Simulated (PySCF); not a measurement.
**Run report: C2H11ClSi3, NMR shielding calculation**

System: C2H11ClSi3.
Method: GIAO PBE0/pcSseg-1 NMR shielding, non-relativistic, gas phase (PySCF 2.14.0).

The geometry comes from this level: GFN2-xTB. It belongs to a series of runs on one base structure; here: PBE0/pcSseg-1; aux def2-universal-jkfit. Figures and captions count atoms from 1; the log counts them from 0 in places.

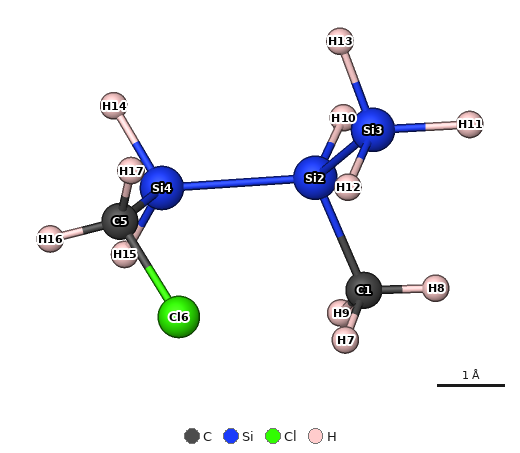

Figure 1. The structure (ball-and-stick view, seen at a tilt; atoms are numbered from 1 in the order of the input).

Key numbers

- outcome: converged
- total energy: −1410.827742 hartree
- HOMO: −8.04 eV
- LUMO: −0.70 eV
- dipole moment: 1.14 D
- isotropic shielding, C: 154.9 to 191.9 ppm
- isotropic shielding, Si: 413.3 to 463.0 ppm
- isotropic shielding, Cl: 907.0 ppm
- isotropic shielding, H: 27.6 to 31.3 ppm
- hardware: 1 CPU thread, shared host
- wall time: 23 s
- peak memory: 0.81 GiB

Notes

Settings noted for this run: PBE0/pcSseg-1; aux def2-universal-jkfit.

Input file
```
{"job": {"kind": "nmr", "xc": "PBE0", "basis": "pcSseg-1", "pop": false, "scf": {"aux": "def2-universal-jkfit"}}, "charge": 0, "multiplicity": 1}
C     -1.097779     1.711873     1.017383
Si    -0.995984     0.381388    -0.348438
Si    -1.520036    -1.707809     0.538200
Si     1.084361     0.555044    -1.381238
C      2.295446    -0.606043    -0.450391
Cl     2.216275    -0.250162     1.297853
H     -0.365527     1.523065     1.797425
H     -2.078421     1.728052     1.485054
H     -0.906237     2.705920     0.622347
H     -2.009258     0.780886    -1.353604
H     -2.838941    -1.766796     1.175950
H     -0.555842    -2.150216     1.546802
H     -1.517830    -2.730683    -0.514280
H      1.167885     0.096687    -2.776627
H      1.739826     1.869113    -1.360843
H      3.332794    -0.470233    -0.744428
H      2.042269    -1.658053    -0.561073
```

The first line tells a small driver script what to run in PySCF; the rest is the geometry in Å.

Launched with:
```bash
OMP_NUM_THREADS=1 python <driver script> task.json out
```

Output
```
final grid: 129032 points
cycle   1  E = -1410.7944748971  dE =  3.934e-02  |g| = 3.518e-01  |ddm| = 3.570e+00
cycle   2  E = -1410.7879168547  dE =  6.558e-03  |g| = 3.815e-01  |ddm| = 7.051e-01
cycle   3  E = -1410.8272497754  dE = -3.933e-02  |g| = 4.092e-02  |ddm| = 4.089e-01
cycle   4  E = -1410.8276950699  dE = -4.453e-04  |g| = 1.334e-02  |ddm| = 6.195e-02
cycle   5  E = -1410.8277373450  dE = -4.228e-05  |g| = 3.884e-03  |ddm| = 1.812e-02
cycle   6  E = -1410.8277409357  dE = -3.591e-06  |g| = 1.580e-03  |ddm| = 5.197e-03
cycle   7  E = -1410.8277415215  dE = -5.858e-07  |g| = 2.522e-04  |ddm| = 1.580e-03
cycle   8  E = -1410.8277415393  dE = -1.781e-08  |g| = 4.787e-05  |ddm| = 3.836e-04
cycle   9  E = -1410.8277415399  dE = -6.435e-10  |g| = 9.647e-06  |ddm| = 7.262e-05
converged SCF energy = -1410.8277415399

GIAO shielding tensors (ppm)
atom      isotropic    diamagn.    paramagn.     s11        s22        s33       span
  0 C      191.907     252.377     -60.471    186.924    190.814    197.983     11.059
  1 Si     436.033     880.723    -444.690    412.955    421.744    473.400     60.445
  2 Si     462.980     880.319    -417.339    444.707    460.398    483.836     39.129
  3 Si     413.267     879.986    -466.719    379.875    410.421    449.504     69.629
  4 C      154.866     253.191     -98.324    129.274    142.254    193.071     63.797
  5 Cl     906.989    1148.781    -241.791    809.731    837.610   1073.626    263.895
  6 H       31.159      31.470      -0.311     25.710     30.651     37.117     11.407
  7 H       31.322      29.636       1.687     25.966     28.392     39.609     13.644
  8 H       31.240      30.060       1.180     26.246     28.401     39.074     12.827
  9 H       27.728      29.635      -1.907     24.490     25.052     33.641      9.150
 10 H       28.122      28.937      -0.815     24.463     25.610     34.294      9.831
 11 H       27.981      29.469      -1.488     23.580     28.006     32.356      8.776
 12 H       28.232      29.197      -0.965     24.651     25.906     34.141      9.490
 13 H       27.553      29.243      -1.690     23.808     25.033     33.818     10.010
 14 H       27.578      29.380      -1.802     24.211     25.582     32.940      8.729
 15 H       28.380      28.999      -0.619     22.149     26.917     36.073     13.923
 16 H       28.729      31.175      -2.446     24.591     26.617     34.979     10.389
```

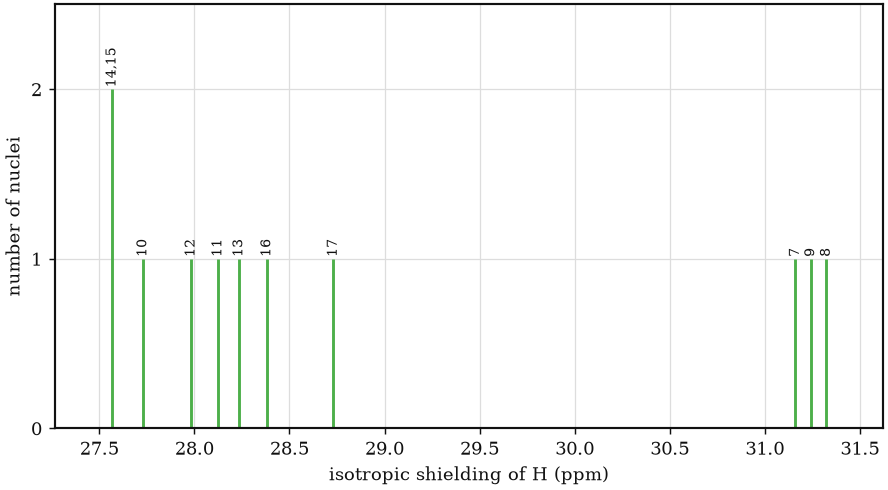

Figure 2. Isotropic shieldings of the hydrogen nuclei in this fixed geometry, labelled by atom number; shielding grows to the right, so chemical shift grows to the left. The least shielded is H14 (27.6 ppm), the most shielded H8 (31.3 ppm).

Hardware: one thread of Intel Xeon Platinum 8488C. The machine was shared with other jobs.
